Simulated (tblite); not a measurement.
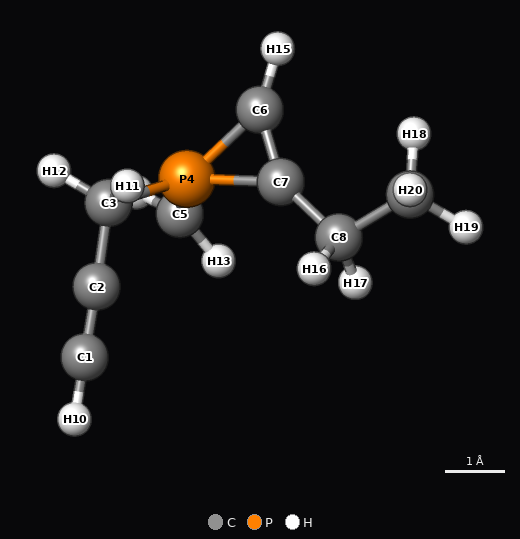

Fig. 1: The structure as given in the input (ball-and-stick view, seen at a tilt; atoms are numbered from 1 in the order of the input).

Geometry relaxation of C$_{8}$H$_{11}$P (part 1 of 4)

- system: C$_{8}$H$_{11}$P
- method: GFN2-xTB geometry optimisation, gas phase (tblite 0.8.0)

**The input**
```
{"job": {"kind": "relax", "xc": "GFN2-xTB", "basis": "xTB"}, "charge": 0, "multiplicity": 1}
C      3.073300    -1.807500     0.457300
C      2.485300    -1.102100    -0.360200
C      1.826700    -0.263400    -1.337500
P      0.833800     0.994300    -0.502900
C      1.594700     1.870400     0.609900
C     -0.812300     1.372500    -1.048000
C     -0.824300     0.406100    -0.126900
C     -1.578300    -0.576600     0.733900
C     -3.065600    -0.499600     0.484300
H      3.581200    -2.428200     1.171700
H      1.128700    -0.930300    -1.911100
H      2.531100     0.141200    -2.082200
H      1.380100     1.746300     1.680700
H      2.356200     2.635700     0.351100
H     -1.434400     1.992500    -1.694600
H     -1.285100    -1.630300     0.526500
H     -1.344000    -0.383000     1.801400
H     -3.361600     0.405100    -0.088500
H     -3.660900    -0.559600     1.447700
H     -3.430100    -1.372900    -0.115700
```

The first line tells a small driver script what to run in tblite; the rest is the geometry in Å.

Hardware: 1 CPU thread, shared host.

Launch command:
```bash
OMP_NUM_THREADS=1 python <driver script> task.json out
```

**Log**
```
step      E/eV     max force
  0    -679.74768    4.605
  1    -679.92388    7.777
  2    -680.09840    4.282
  3    -680.27925    1.306
  4    -680.33301    0.804
  5    -680.39246    1.336
  6    -680.43595    0.733
  7    -680.47237    0.499
  8    -680.51365    0.599
  9    -680.55563    0.829
 10    -680.60602    0.718
 11    -680.66648    0.750
 12    -680.72759    0.684
 13    -680.77133    0.571
 14    -680.80101    0.409
 15    -680.81558    0.289
 16    -680.82431    0.320
 17    -680.83359    0.278
 18    -680.84525    0.360
 19    -680.85560    0.386
 20    -680.86668    0.314
 21    -680.87986    0.268
 22    -680.89534    0.333
 23    -680.91116    0.339
 24    -680.92462    0.263
 25    -680.93581    0.250
 26    -680.94483    0.250
 27    -680.95101    0.209
 28    -680.95558    0.168
 29    -680.95981    0.137
 30    -680.96397    0.160
 31    -680.96749    0.140
 32    -680.96987    0.180
 33    -680.97238    0.163
 34    -680.97571    0.138
 35    -680.98311    0.225
 36    -680.99083    0.224
 37    -680.99838    0.222
 38    -681.00496    0.180
 39    -681.01037    0.173
 40    -681.01535    0.195
 41    -681.02017    0.146
 42    -681.02280    0.105
 43    -681.02409    0.083
 44    -681.02511    0.073
 45    -681.02625    0.090
 46    -681.02759    0.098
 47    -681.02910    0.085
 48    -681.03076    0.081
 49    -681.03206    0.097
 50    -681.03360    0.092
 51    -681.03458    0.067
 52    -681.03535    0.059
 53    -681.03608    0.062
 54    -681.03693    0.063
 55    -681.03785    0.057
 56    -681.03867    0.057
 57    -681.03939    0.053
 58    -681.04008    0.056
 59    -681.04071    0.053
 60    -681.04129    0.068
 61    -681.04191    0.063
 62    -681.04287    0.077
 63    -681.04387    0.071
 64    -681.04481    0.076
 65    -681.04571    0.076
 66    -681.04660    0.081
 67    -681.04753    0.084
 68    -681.04831    0.052
 69    -681.04876    0.037
 70    -681.04899    0.027
 71    -681.04916    0.030
 72    -681.04929    0.025
 73    -681.04937    0.027
 74    -681.04944    0.020
 75    -681.04949    0.020
 76    -681.04956    0.018
 77    -681.04961    0.018
 78    -681.04966    0.013
 79    -681.04968    0.013
 80    -681.04970    0.012
 81    -681.04974    0.016
 82    -681.04978    0.014
 83    -681.04983    0.015
 84    -681.04987    0.016
 85    -681.04991    0.015
 86    -681.04996    0.020
 87    -681.05004    0.020
 88    -681.05011    0.015
 89    -681.05017    0.017
 90    -681.05022    0.018
 91    -681.05030    0.025
 92    -681.05040    0.026
 93    -681.05049    0.021
 94    -681.05058    0.020
 95    -681.05068    0.024
 96    -681.05079    0.024
 97    -681.05092    0.024
 98    -681.05104    0.022
 99    -681.05116    0.025
100    -681.05128    0.025
101    -681.05140    0.021
102    -681.05150    0.018
103    -681.05157    0.017
104    -681.05163    0.021
105    -681.05172    0.025
106    -681.05182    0.021
107    -681.05189    0.043
108    -681.05190    0.078
109    -681.05195    0.013
110    -681.05198    0.026
111    -681.05206    0.057
112    -681.05213    0.057
113    -681.05220    0.030
114    -681.05225    0.021
115    -681.05231    0.046
116    -681.05244    0.077
117    -681.05262    0.083
118    -681.05278    0.040
119    -681.05288    0.032
120    -681.05296    0.025
121    -681.05312    0.043
122    -681.05323    0.044
123    -681.05340    0.027
124    -681.05351    0.022
125    -681.05360    0.022
126    -681.05368    0.018
127    -681.05373    0.021
128    -681.05376    0.012
129    -681.05378    0.012
130    -681.05381    0.012
131    -681.05385    0.013
132    -681.05391    0.017
133    -681.05401    0.020
134    -681.05411    0.022
135    -681.05422    0.023
136    -681.05432    0.022
137    -681.05441    0.023
138    -681.05451    0.024
139    -681.05462    0.028
140    -681.05473    0.040
141    -681.05485    0.039
142    -681.05500    0.033
143    -681.05518    0.032
144    -681.05535    0.026
145    -681.05551    0.068
146    -681.05565    0.063
147    -681.05578    0.032
148    -681.05586    0.025
149    -681.05595    0.024
150    -681.05602    0.021
151    -681.05609    0.028
152    -681.05614    0.017
153    -681.05618    0.024
154    -681.05620    0.015
155    -681.05624    0.018
156    -681.05629    0.016
157    -681.05632    0.015
158    -681.05638    0.017
159    -681.05645    0.024
160    -681.05655    0.023
161    -681.05668    0.023
162    -681.05679    0.022
163    -681.05690    0.024
164    -681.05700    0.021
165    -681.05710    0.031
166    -681.05718    0.040
167    -681.05724    0.028
168    -681.05727    0.029
169    -681.05730    0.011
170    -681.05733    0.011
171    -681.05734    0.009
```

**Trajectory as extended XYZ (Å, eV, eV/Å), 41 of the 172 frames kept, from step=0 to step=171**
```
20
Properties=species:S:1:pos:R:3:forces:R:3 step=0 energy=-679.74768
C     3.0733   -1.8075    0.4573   -1.2130   1.4560  -1.6400
C     2.4853   -1.1021   -0.3602    1.7040  -1.5770   2.2050
C     1.8267   -0.2634   -1.3375   -0.4450  -1.7690  -1.7850
P     0.8338    0.9943   -0.5029   -0.3170  -0.5920   0.2140
C     1.5947    1.8704    0.6099    2.4640   2.5050   2.9770
C    -0.8123    1.3725   -1.0480   -1.5000   0.1030  -1.5350
C    -0.8243    0.4061   -0.1269    0.1290  -1.2700   0.6080
C    -1.5783   -0.5766    0.7339    0.3590   0.2850  -0.2230
C    -3.0656   -0.4996    0.4843   -2.0150  -0.3830   0.0800
H     3.5812   -2.4282    1.1717   -0.4670   0.5230  -0.6260
H     1.1287   -0.9303   -1.9111    0.3330   0.3420   0.1100
H     2.5311    0.1412   -2.0822    0.0060   0.1070   0.3820
H     1.3801    1.7463    1.6807   -0.0930   0.2460  -0.8230
H     2.3562    2.6357    0.3511   -0.6360  -0.8850   0.1600
H    -1.4344    1.9925   -1.6946   -0.0280  -0.4110   0.4860
H    -1.2851   -1.6303    0.5265    0.4010   0.7490   0.0550
H    -1.3440   -0.3830    1.8014    0.0350   0.0370  -0.5640
H    -3.3616    0.4051   -0.0885    0.2040  -0.4870   0.6290
H    -3.6609   -0.5596    1.4477    0.6840   0.3220  -1.0680
H    -3.4301   -1.3729   -0.1157    0.3960   0.6980   0.3570
20
Properties=species:S:1:pos:R:3:forces:R:3 step=4 energy=-680.33301
C     3.0638   -1.7966    0.4461    0.0520  -0.0760   0.0980
C     2.5007   -1.1037   -0.3530   -0.0600   0.1190  -0.3350
C     1.8237   -0.3180   -1.3715   -0.2250  -0.0400  -0.0290
P     0.8471    0.9995   -0.4532   -0.2710  -0.3560   0.0440
C     1.6465    1.9099    0.6680    0.5220   0.2490   0.5580
C    -0.8472    1.3327   -1.0780    0.1440  -0.5880  -0.0610
C    -0.8182    0.3774   -0.1276    0.1530   0.0390  -0.2200
C    -1.5887   -0.5667    0.7221   -0.0210   0.0060  -0.0500
C    -3.1010   -0.5071    0.4830   -0.0210  -0.0300  -0.0440
H     3.5634   -2.4072    1.1493   -0.1560   0.2100  -0.1680
H     1.1246   -0.9385   -1.9258   -0.0700  -0.1610  -0.2130
H     2.5338    0.1445   -2.0663    0.0160  -0.0080   0.1670
H     1.3694    1.7604    1.6846   -0.0730   0.3070   0.2700
H     2.3644    2.6299    0.3512    0.2190   0.0600   0.0830
H    -1.4533    1.9808   -1.6833   -0.2870  -0.3210   0.1420
H    -1.2633   -1.5987    0.5275    0.2490   0.2310  -0.0290
H    -1.3424   -0.3780    1.7776   -0.0210   0.1410  -0.2260
H    -3.3602    0.3933   -0.0642   -0.1070   0.1020   0.1270
H    -3.6463   -0.5454    1.4220   -0.0160   0.1260  -0.0230
H    -3.4218   -1.3578   -0.1113   -0.0270  -0.0100  -0.0910
20
Properties=species:S:1:pos:R:3:forces:R:3 step=9 energy=-680.55563
C     3.0393   -1.7742    0.4204   -0.3240   0.3450  -0.4900
C     2.4887   -1.1116   -0.4200    0.1830  -0.4920   0.6410
C     1.7663   -0.3142   -1.3877    0.3280  -0.0980   0.1280
P     0.8652    0.9773   -0.3769    0.0650   0.1390  -0.1580
C     1.7515    1.8632    0.7489    0.3890  -0.3860   0.2620
C    -0.8054    1.2310   -1.1429   -0.2160   0.3660  -0.0280
C    -0.8004    0.3458   -0.1472    0.0470  -0.1840   0.2700
C    -1.5892   -0.5630    0.7010   -0.1150   0.0410   0.0060
C    -3.1109   -0.5040    0.4672    0.1300   0.0440   0.0230
H     3.5394   -2.3651    1.1292    0.0060   0.0420  -0.0300
H     1.1112   -0.9633   -1.9819   -0.0950   0.3440   0.0610
H     2.5190    0.1508   -2.0240   -0.0680   0.2370  -0.2240
H     1.3494    1.8926    1.7576   -0.0300   0.3200  -0.4500
H     2.4212    2.6394    0.3940   -0.2820  -0.2860   0.1390
H    -1.5375    1.8417   -1.6410    0.0170  -0.2650  -0.2440
H    -1.1902   -1.5661    0.5177   -0.1770  -0.1010   0.1190
H    -1.3484   -0.3205    1.7396   -0.0230   0.0060   0.0530
H    -3.3914    0.4232   -0.0344    0.0960  -0.1280  -0.0300
H    -3.6484   -0.5205    1.4161    0.0860  -0.1430  -0.1010
H    -3.4345   -1.3518   -0.1386   -0.0180   0.1990   0.0530
20
Properties=species:S:1:pos:R:3:forces:R:3 step=13 energy=-680.77133
C     3.0285   -1.7770    0.4059    0.2320  -0.2840   0.3440
C     2.4518   -1.1415   -0.4209   -0.0570   0.4520  -0.3440
C     1.7871   -0.2929   -1.3752   -0.1600   0.2060  -0.1270
P     0.8823    1.0028   -0.3874   -0.0290   0.0090   0.0390
C     1.8699    1.7099    0.8191    0.1400  -0.0670   0.0420
C    -0.8036    1.2361   -1.1272   -0.2350  -0.3200   0.2930
C    -0.7744    0.3397   -0.1336    0.0910   0.0090  -0.0200
C    -1.5825   -0.5643    0.7065    0.0340   0.0140   0.0560
C    -3.0970   -0.4915    0.4632   -0.0050  -0.0380  -0.0300
H     3.5358   -2.3434    1.1236    0.0270  -0.1210   0.0730
H     1.0932   -0.8796   -1.9812   -0.1900   0.1150  -0.0100
H     2.4931    0.2012   -2.0484    0.1680  -0.0180   0.1020
H     1.3255    2.0378    1.6952   -0.4420  -0.1130   0.0900
H     2.3964    2.5776    0.4441    0.3690  -0.0290  -0.3100
H    -1.5785    1.7061   -1.6914   -0.0020   0.1060  -0.3110
H    -1.2051   -1.5870    0.5430   -0.1390   0.1990   0.1720
H    -1.3594   -0.2904    1.7458   -0.0020  -0.1490  -0.0470
H    -3.3857    0.4275   -0.0388    0.1120   0.1080   0.0620
H    -3.6349   -0.5464    1.4047    0.0030   0.0280   0.0610
H    -3.4474   -1.3141   -0.1500    0.0850  -0.1060  -0.1360
20
Properties=species:S:1:pos:R:3:forces:R:3 step=17 energy=-680.83359
C     3.0308   -1.7824    0.4092   -0.1280   0.1530  -0.1930
C     2.4682   -1.1163   -0.4162    0.1000  -0.0480   0.1300
C     1.7845   -0.2733   -1.3798    0.0720  -0.0420   0.0920
P     0.8779    1.0145   -0.3938   -0.0310   0.0770   0.0230
C     1.8833    1.6985    0.8239   -0.1960   0.0790  -0.0180
C    -0.8379    1.2296   -1.1042    0.1430   0.0390  -0.1510
C    -0.7696    0.3332   -0.1200   -0.0920  -0.0340   0.0720
C    -1.5854   -0.5619    0.7176   -0.0370  -0.0560   0.0680
C    -3.0965   -0.4937    0.4614    0.0240   0.0230   0.0090
H     3.5384   -2.3591    1.1296   -0.1020   0.0630  -0.1370
H     1.0696   -0.8503   -1.9754    0.0090   0.0750   0.0100
H     2.5123    0.2051   -2.0441   -0.0070   0.0080   0.0630
H     1.2745    2.0228    1.6764    0.0200   0.0150  -0.1990
H     2.4274    2.5546    0.4113    0.0750  -0.2230   0.0690
H    -1.5638    1.7143   -1.7326    0.0590  -0.1270   0.0390
H    -1.2283   -1.5820    0.5676    0.0590  -0.1150   0.0330
H    -1.3595   -0.3103    1.7557   -0.0210   0.0210   0.1220
H    -3.3663    0.4360   -0.0332    0.0160   0.0270   0.0510
H    -3.6319   -0.5493    1.4069   -0.0340  -0.0010  -0.0600
H    -3.4330   -1.3193   -0.1632    0.0730   0.0650  -0.0230
20
Properties=species:S:1:pos:R:3:forces:R:3 step=21 energy=-680.87986
C     3.0147   -1.7701    0.3860    0.0870  -0.1020   0.1320
C     2.4726   -1.0834   -0.4268   -0.2200   0.0060  -0.0760
C     1.7811   -0.2426   -1.3688   -0.0110   0.0870  -0.1620
P     0.8670    1.0285   -0.3888    0.0090  -0.2070  -0.0620
C     1.8685    1.6717    0.8403   -0.1730   0.1210  -0.0190
C    -0.8224    1.1977   -1.1169   -0.1550  -0.1840   0.1170
C    -0.7710    0.3254   -0.0994    0.1450  -0.0230  -0.0150
C    -1.5845   -0.5733    0.7479    0.0780   0.0900  -0.0210
C    -3.0885   -0.4864    0.4603    0.0500   0.0020   0.0480
H     3.5116   -2.3520    1.0981    0.0700  -0.1000   0.0660
H     1.0506   -0.7885   -1.9726    0.0760  -0.0700  -0.0210
H     2.5221    0.2247   -2.0186    0.0050   0.1670  -0.1170
H     1.2186    2.0727    1.6162    0.0420   0.1780   0.1200
H     2.4985    2.4562    0.4186    0.1140  -0.0870   0.1000
H    -1.5552    1.6327   -1.7665   -0.0240   0.0150  -0.0510
H    -1.2250   -1.6027    0.6072   -0.0290   0.1650   0.0560
H    -1.3719   -0.3096    1.7918   -0.0320  -0.0280  -0.0790
H    -3.3456    0.4618   -0.0088    0.0600  -0.0430   0.0180
H    -3.6431   -0.5556    1.3917   -0.0790  -0.0800  -0.0200
H    -3.4034   -1.2967   -0.1939   -0.0120   0.0940  -0.0150
20
Properties=species:S:1:pos:R:3:forces:R:3 step=26 energy=-680.94483
C     2.9954   -1.7580    0.3610   -0.0240  -0.0060  -0.0380
C     2.4318   -1.0778   -0.4478    0.2420  -0.0600  -0.0120
C     1.7880   -0.1985   -1.3957    0.0800  -0.1380   0.0870
P     0.8585    1.0139   -0.3842   -0.0440   0.1610  -0.0490
C     1.7993    1.6784    0.8728    0.0140   0.0710   0.0750
C    -0.8271    1.1070   -1.1329   -0.0320   0.1010  -0.0270
C    -0.7449    0.2870   -0.0734   -0.1300  -0.0440   0.0000
C    -1.5775   -0.5691    0.7883   -0.1000  -0.0570   0.0630
C    -3.0717   -0.4724    0.4671   -0.0260  -0.0010  -0.0490
H     3.4869   -2.3620    1.0653   -0.0570   0.0050  -0.0340
H     1.0554   -0.7368   -2.0030    0.1020   0.0090  -0.1330
H     2.5267    0.3108   -2.0233   -0.0240  -0.0730   0.0100
H     1.1777    2.2365    1.5691    0.0170   0.0590  -0.0160
H     2.6219    2.2778    0.4894   -0.0130  -0.0230  -0.0100
H    -1.5693    1.4894   -1.8066   -0.0490   0.0310   0.0200
H    -1.2118   -1.5937    0.6742   -0.0810  -0.0760   0.0700
H    -1.3938   -0.2915    1.8283    0.0420   0.0630   0.0520
H    -3.3043    0.4970    0.0345    0.0100   0.0670   0.0470
H    -3.6776   -0.5941    1.3618    0.0560  -0.0540   0.0070
H    -3.3690   -1.2332   -0.2482    0.0180  -0.0330  -0.0630
20
Properties=species:S:1:pos:R:3:forces:R:3 step=30 energy=-680.96397
C     2.9951   -1.7671    0.3584    0.0220  -0.0380  -0.0050
C     2.4610   -1.0820   -0.4639    0.0070   0.0540  -0.0510
C     1.8001   -0.2011   -1.3933   -0.0460   0.1130  -0.0240
P     0.8476    1.0288   -0.3938   -0.0010  -0.1480   0.0620
C     1.7765    1.6928    0.8807    0.0340  -0.0450  -0.0740
C    -0.8422    1.1012   -1.1303   -0.0100  -0.0380   0.0350
C    -0.7542    0.2765   -0.0717    0.0760   0.0250  -0.0130
C    -1.5865   -0.5732    0.8061    0.0690   0.0400  -0.0630
C    -3.0743   -0.4708    0.4636    0.0280  -0.0090   0.0330
H     3.4777   -2.3750    1.0611    0.0170  -0.0610   0.0340
H     1.0838   -0.7273   -2.0328    0.0530  -0.0370   0.0360
H     2.5261    0.3190   -2.0257    0.0660   0.0050   0.0470
H     1.1724    2.2894    1.5589    0.0080   0.0530  -0.0720
H     2.6448    2.2327    0.5047   -0.1040  -0.0010   0.0080
H    -1.5814    1.4733   -1.8136   -0.0500   0.0520   0.0400
H    -1.2314   -1.6048    0.7077   -0.0440   0.0110   0.0630
H    -1.3931   -0.2771    1.8439   -0.0500   0.0250  -0.0850
H    -3.2917    0.5146    0.0546   -0.0530  -0.0420   0.0710
H    -3.6781   -0.6185    1.3550   -0.0420  -0.0310  -0.0310
H    -3.3571   -1.2207   -0.2726    0.0190   0.0730  -0.0090
```

Timing: the GFN2-xTB geometry optimisation behind this (20 atoms in its input) took 1.1 s of wall time on one thread of Arm Neoverse V2, with a peak memory of 0.18 GiB. The machine was shared with other jobs.
